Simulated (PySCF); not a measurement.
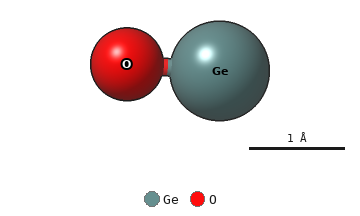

Fig. 1: The structure (ball-and-stick view, seen at a tilt). Sticks mark near contacts.

**Run report: GeO (charge −1), frequency calculation**

System: GeO, charge −1, multiplicity 2.
Method: UHF/lanl2dz, frequency (PySCF 2.14.0).

Some settings of this run were made unusual or wrong on purpose.

**What the program printed**
```
PySCF version 2.14.0

[INPUT] verbose = 4
[INPUT] num. atoms = 2
[INPUT] num. electrons = 13
[INPUT] charge = -1
[INPUT] spin (= nelec alpha-beta = 2S) = 1
[INPUT] symmetry False subgroup None
[INPUT] Mole.unit = bohr
[INPUT] Symbol           X                Y                Z      unit          X                Y                Z       unit  Magmom
[INPUT]  1 Ge     0.000000000000   0.000000000000   0.000000000000 AA    0.000000000000   0.000000000000   0.000000000000 Bohr   0.0
[INPUT]  2 O      0.000000000000   0.000000000000   0.984269612311 AA    0.000000000000   0.000000000000   1.860000000000 Bohr   0.0

nuclear repulsion = 17.2043010752688
number of shells = 9
number of NR pGTOs = 37
number of NR cGTOs = 17
basis = lanl2dz
ecp = {'Ge': 'lanl2dz'}

******** <class 'pyscf.scf.uhf.UHF'> ********
method = UHF
initial guess = minao
damping factor = 0
level_shift factor = 0
DIIS = <class 'pyscf.scf.diis.CDIIS'>
diis_start_cycle = 1
diis_space = 8
diis_damp = 0
SCF conv_tol = 1e-09
SCF conv_tol_grad = None
SCF max_cycles = 50
direct_scf = True
direct_scf_tol = 1e-13
number electrons alpha = 7  beta = 6
Set gradient conv threshold to 3.16228e-05
init E= -65.0734439371248

WARN: alpha nocc = 7  HOMO 0.138638954526233 >= LUMO 0.138638954526233

  beta  nocc = 6  HOMO = -0.0609288443268348  LUMO = 0.138638954526233

WARN: HOMO 0.138638954526233 >= LUMO 0.138638954526233

cycle= 1 E= -76.9367003321878  delta_E= -11.9  |g|= 0.52  |ddm|= 2.65
  alpha nocc = 7  HOMO = 0.11223889811453  LUMO = 0.369717234239705
  beta  nocc = 6  HOMO = 0.00412371615461637  LUMO = 0.338943070629647
  HOMO = 0.112238898115  LUMO = 0.33894307063  gap/eV = 6.16893
cycle= 2 E= -76.992635937244  delta_E= -0.0559  |g|= 0.337  |ddm|= 0.646
  alpha nocc = 7  HOMO = 0.087593394469093  LUMO = 0.356067038413361
  beta  nocc = 6  HOMO = -0.091384388172628  LUMO = 0.32552404762369
  HOMO = 0.0875933944691  LUMO = 0.325524047624  gap/eV = 6.47442
cycle= 3 E= -77.0378778433899  delta_E= -0.0452  |g|= 0.0321  |ddm|= 0.298
  alpha nocc = 7  HOMO = 0.0884817426983933  LUMO = 0.361365794638288
  beta  nocc = 6  HOMO = -0.0860158874107562  LUMO = 0.331233126103886
  HOMO = 0.0884817426984  LUMO = 0.331233126104  gap/eV = 6.60560
cycle= 4 E= -77.0385937428287  delta_E= -0.000716  |g|= 0.00777  |ddm|= 0.0497
  alpha nocc = 7  HOMO = 0.0871145979905588  LUMO = 0.361970168914118
  beta  nocc = 6  HOMO = -0.0869213908869177  LUMO = 0.331988956924405
  HOMO = 0.0871145979906  LUMO = 0.331988956924  gap/eV = 6.66337
cycle= 5 E= -77.0386874236724  delta_E= -9.37e-05  |g|= 0.00192  |ddm|= 0.0311
  alpha nocc = 7  HOMO = 0.0867784196624073  LUMO = 0.36207519833561
  beta  nocc = 6  HOMO = -0.0869947383312528  LUMO = 0.332096128298373
  HOMO = 0.0867784196624  LUMO = 0.332096128298  gap/eV = 6.67543
cycle= 6 E= -77.0386936407919  delta_E= -6.22e-06  |g|= 0.000595  |ddm|= 0.00769
  alpha nocc = 7  HOMO = 0.0868017659000757  LUMO = 0.36216895311173
  beta  nocc = 6  HOMO = -0.086816187206896  LUMO = 0.332161641617613
  HOMO = 0.0868017659001  LUMO = 0.332161641618  gap/eV = 6.67658
cycle= 7 E= -77.0386944024713  delta_E= -7.62e-07  |g|= 0.000171  |ddm|= 0.00208
  alpha nocc = 7  HOMO = 0.086795007266053  LUMO = 0.362147285476636
  beta  nocc = 6  HOMO = -0.0868308723853808  LUMO = 0.33213341000109
  HOMO = 0.0867950072661  LUMO = 0.332133410001  gap/eV = 6.67600
cycle= 8 E= -77.0386944771796  delta_E= -7.47e-08  |g|= 6.21e-05  |ddm|= 0.000648
  alpha nocc = 7  HOMO = 0.086800257128737  LUMO = 0.362153811642406
  beta  nocc = 6  HOMO = -0.0868302744442175  LUMO = 0.332141714727739
  HOMO = 0.0868002571287  LUMO = 0.332141714728  gap/eV = 6.67608
cycle= 9 E= -77.038694487846  delta_E= -1.07e-08  |g|= 1.78e-05  |ddm|= 0.000261
  alpha nocc = 7  HOMO = 0.0868004191396126  LUMO = 0.362152987433582
  beta  nocc = 6  HOMO = -0.0868328679688197  LUMO = 0.332142801769745
  HOMO = 0.0868004191396  LUMO = 0.33214280177  gap/eV = 6.67611
cycle= 10 E= -77.0386944886185  delta_E= -7.73e-10  |g|= 4.47e-06  |ddm|= 7.09e-05
  alpha nocc = 7  HOMO = 0.0868000894158778  LUMO = 0.362152507172077
  beta  nocc = 6  HOMO = -0.086833497907751  LUMO = 0.332142718161521
  HOMO = 0.0868000894159  LUMO = 0.332142718162  gap/eV = 6.67611
```

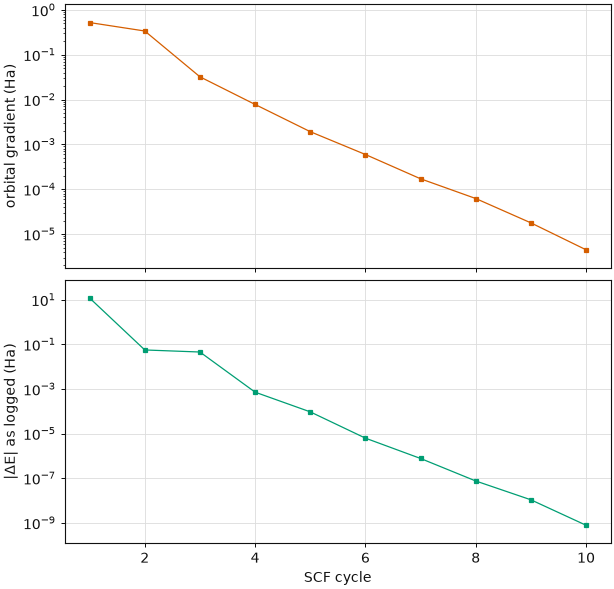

Fig. 2: Convergence of the self-consistent field: orbital gradient and size of the energy change against the SCF cycle. The residual falls at every step.

```
Extra cycle  E= -77.0386944886485  delta_E= -3e-11  |g|= 2.41e-06  |ddm|= 8.69e-06
converged SCF energy = -77.0386944886485  <S^2> = 0.75366432  2S+1 = 2.003661
wavenumber (cm^-1) = [4462.6]

WARN: System has nonzero charge -1; the dipole moment is origin-dependent.
Location of origin: [0. 0. 0.]

Dipole moment(X, Y, Z, Debye):  0.00000,  0.00000, -0.81618
orbital energies (hartree): [array([-0.2896, -0.1177,  0.0868,  0.3145,  0.4247,  0.7242]), array([-0.3577, -0.2684, -0.0868,  0.3321,  0.3622,  0.4407])]
```

This output came from the following input.

**Input file**
```python
from pyscf import gto, scf
from pyscf.hessian import thermo

mol = gto.M(
    atom='Ge 0 0 0; O 0 0 1.86',
    basis='lanl2dz',
    ecp={'Ge': 'lanl2dz'},
    charge=-1,
    spin=1,
    unit='bohr',
    verbose=4,
)
mf = scf.UHF(mol)
mf.kernel()
hess = mf.Hessian().kernel()
print('wavenumber (cm^-1) =', thermo.harmonic_analysis(mol, hess)['freq_wavenumber'].round(1))
mf.dip_moment()
print('orbital energies (hartree):', [e[max(0, n-3):n+3].round(4) for e, n in zip(mf.mo_energy, mol.nelec)])
```

Run as:
```bash
python input.py
```

**Outcome**

- outcome: converged
- SCF energy: −77.038694 hartree
- ⟨S²⟩: 0.754
- hardware: 1 CPU thread, shared host
- wall time: 2.3 s

Some settings of this run were drawn to be unusual or wrong. It converged; results that depend on the unusual settings are not reference values.
